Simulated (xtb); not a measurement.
# GFN1-xTB run of C2H7FGeS (SMILES FC[CH2][GeH2][SH])

What is the vertical singlet–triplet gap of C2H7FGeS at GFN1-xTB? 

The calculation is run with xtb 6.7.1.

17 further runs of the same task are left out: 17 set aside as unsound or not needed.

## 1. Starting point

The species is C2H7FGeS (12 atoms), meant as a singlet with charge 0. As SMILES, `FC[CH2][GeH2][SH]`. The shape comes from GFN2-xTB, which is rough for such elements, and wasn't checked as a minimum. This is one conformer, not always the lowest.

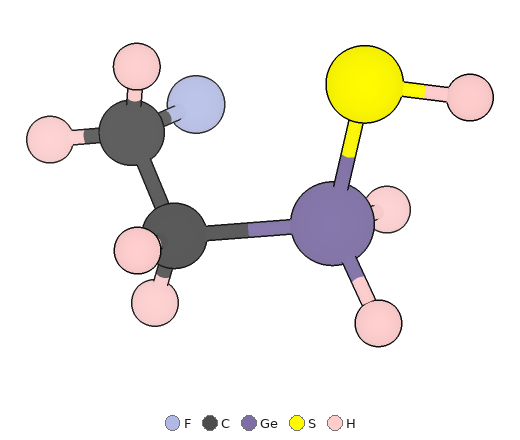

The structure, seen from a chosen angle (fluorine light blue, carbon dark grey, germanium purple, sulfur yellow, hydrogen pink).

## 2. Energy and gradient at GFN1-xTB

Contents of .CHRG:

```
0
```

Contents of .UHF:

```
0
```

Contents of geom.xyz:

```xyz
12

F     -1.923150    -0.427930    -0.312880
C     -1.333100    -0.173290     0.910410
C      0.094360    -0.676370     0.857340
Ge     0.905890    -0.089820    -0.858850
S      0.799450     2.121290    -0.894070
H     -1.943990    -0.673840     1.667350
H     -1.372480     0.911050     1.048190
H      0.653990    -0.291050     1.708660
H      0.109440    -1.765030     0.907850
H      2.360900    -0.513130    -0.927000
H      0.206160    -0.666730    -2.061140
H      1.442540     2.244850    -2.045870
```

Started as:

```sh
$ xtb geom.xyz --gfn 1 --grad --json | tee run.log
```

The log of the run:

```text
* xtb version 6.7.1
[...]
          :  # basis functions                  46          :
[...]
          :  # electrons                        32          :
[...]
          :  Hamiltonian                  GFN1-xTB          :
[...]
          :  net charge                          0          :
          :  unpaired electrons                  0          :
[...]
   *** convergence criteria satisfied after 12 iterations ***
[...]
         ::                     SUMMARY                     ::
         :::::::::::::::::::::::::::::::::::::::::::::::::::::
         :: total energy             -18.553768802691 Eh    ::
         :: gradient norm              0.022994148761 Eh/a0 ::
         :: HOMO-LUMO gap              6.771888247118 eV    ::
         ::.................................................::
         :: SCC energy               -18.671444796640 Eh    ::
         :: -> electrostatic           0.033925441909 Eh    ::
         :: repulsion energy           0.122109891213 Eh    ::
         :: dispersion energy         -0.004433897265 Eh    ::
         :: halogen bond corr.         0.000000000000 Eh    ::
         :: add. restraining           0.000000000000 Eh    ::
         :: total charge              -0.000000000000 e     ::
         :::::::::::::::::::::::::::::::::::::::::::::::::::::
[...]
        16        2.0000           -0.4345189             -11.8239 (HOMO)
        17                         -0.1856566              -5.0520 (LUMO)
[...]
     #   Z sym  total        # sym  WBO       # sym  WBO       # sym  WBO
 ---------------------------------------------------------------------------
     1   9 F    1.050 --     2 C    0.890
     2   6 C    3.867 --     3 C    1.021     7 H    0.978     6 H    0.978
                             1 F    0.890
     3   6 C    3.975 --     2 C    1.021     9 H    0.962     8 H    0.953
                             4 Ge   0.926
     4  32 Ge   4.248 --     5 S    1.331     3 C    0.926    11 H    0.911
                            10 H    0.911
     5  16 S    2.356 --     4 Ge   1.331    12 H    0.932
     6   1 H    1.019 --     2 C    0.978
     7   1 H    1.019 --     2 C    0.978
     8   1 H    1.000 --     3 C    0.953
     9   1 H    1.003 --     3 C    0.962
    10   1 H    0.997 --     4 Ge   0.911
[...]
          | TOTAL ENERGY              -18.553768802691 Eh   |
          | GRADIENT NORM               0.022994148761 Eh/α |
          | HOMO-LUMO GAP               6.771888247118 eV   |
           -------------------------------------------------
[...]
```

Standard error:

```text
normal termination of xtb
```

Wall time 0.043 s (1 thread of AMD EPYC 9R14 (Zen 4), shared host).

## 3. The triplet at the same level

Contents of xcontrol:

```
$chrg 0
$spin 2
$end
```

Changes to geom.xyz since step 2:

```diff
@@ -1,3 +1,3 @@
 12
-
+C2H7FGeS
 F     -1.923150    -0.427930    -0.312880
```

Started as:

```sh
$ xtb geom.xyz --json -I xcontrol --grad --gfn1 -P 1 | tee xtb.out
```

The log of the run:

```text
* xtb version 6.7.1
[...]
[WARNING] Please study the warnings concerning your input carefully
-1- prog_main_parseArguments: The use of '--gfn1' is discouraged, please use '--gfn 1' next time
########################################################################
[...]
          :  # basis functions                  46          :
[...]
          :  # electrons                        32          :
[...]
          :  Hamiltonian                  GFN1-xTB          :
[...]
          :  net charge                          0          :
          :  unpaired electrons                  2          :
[...]
   *** convergence criteria satisfied after 20 iterations ***
[...]
         ::                     SUMMARY                     ::
         :::::::::::::::::::::::::::::::::::::::::::::::::::::
         :: total energy             -18.296881467026 Eh    ::
         :: gradient norm              0.070929716259 Eh/a0 ::
         :: HOMO-LUMO gap              0.225035742280 eV    ::
         ::.................................................::
         :: SCC energy               -18.414557460974 Eh    ::
         :: -> electrostatic           0.027438184603 Eh    ::
         :: repulsion energy           0.122109891213 Eh    ::
         :: dispersion energy         -0.004433897265 Eh    ::
         :: halogen bond corr.         0.000000000000 Eh    ::
         :: add. restraining           0.000000000000 Eh    ::
         :: total charge               0.000000000043 e     ::
         :::::::::::::::::::::::::::::::::::::::::::::::::::::
[...]
        17        0.9873           -0.1757358              -4.7820 (HOMO)
        18        0.0127           -0.1674659              -4.5570 (LUMO)
[...]
     #   Z sym  total        # sym  WBO       # sym  WBO       # sym  WBO
 ---------------------------------------------------------------------------
     1   9 F    1.039 --     2 C    0.888
     2   6 C    3.849 --     3 C    1.026     7 H    0.963     6 H    0.962
                             1 F    0.888
     3   6 C    3.858 --     2 C    1.026     9 H    0.960     8 H    0.957
                             4 Ge   0.812
     4  32 Ge   4.076 --     5 S    1.304    10 H    0.868    11 H    0.850
                             3 C    0.812
     5  16 S    2.450 --     4 Ge   1.304    12 H    0.886
     6   1 H    1.005 --     2 C    0.962
     7   1 H    1.099 --     2 C    0.963
     8   1 H    1.034 --     3 C    0.957
     9   1 H    1.006 --     3 C    0.960
    10   1 H    0.964 --     4 Ge   0.868
[...]
          | TOTAL ENERGY              -18.296881467026 Eh   |
          | GRADIENT NORM               0.070929716259 Eh/α |
          | HOMO-LUMO GAP               0.225035742280 eV   |
           -------------------------------------------------
[...]
```

Standard error:

```text
normal termination of xtb
```

Wall time 0.051 s (1 thread of AMD EPYC 9R14 (Zen 4), shared host).

## 4. Summary of results

Level: GFN1-xTB.

| quantity | value |
| --- | --- |
| singlet: total energy | -18.55377 Eh |
| singlet: dipole moment | 1.87 D |
| singlet: HOMO energy | -11.82 eV |
| singlet: LUMO energy | -5.05 eV |
| singlet: HOMO–LUMO gap | 6.77 eV |
| singlet: dispersion energy | -11.64 kJ/mol |
| singlet: largest force on an atom | 0.636 eV/Å |
| triplet: total energy | -18.29688 Eh |
| triplet: dipole moment | 1.40 D |
| triplet: HOMO energy (partly filled) | -4.78 eV |
| triplet: LUMO energy | -4.56 eV |
| triplet: dispersion energy | -11.64 kJ/mol |
| triplet: largest force on an atom | 2.709 eV/Å |
| vertical energy of the triplet above the singlet | 6.990 eV |

In words: The method runs without spin polarisation, so open shells lack the exchange term that lowers high spin: such gaps come out too high and can have the wrong sign. The largest force (singlet) is 0.64 eV/Å: the shape isn't a stationary point for this species at this level. At this shape the triplet lies 6.99 eV (674 kJ/mol) above the singlet. Mulliken charges (singlet) run from -0.28 on F1 to +0.21 on C2. Mulliken charges (triplet) run from -0.28 on F1 to +0.21 on C2.
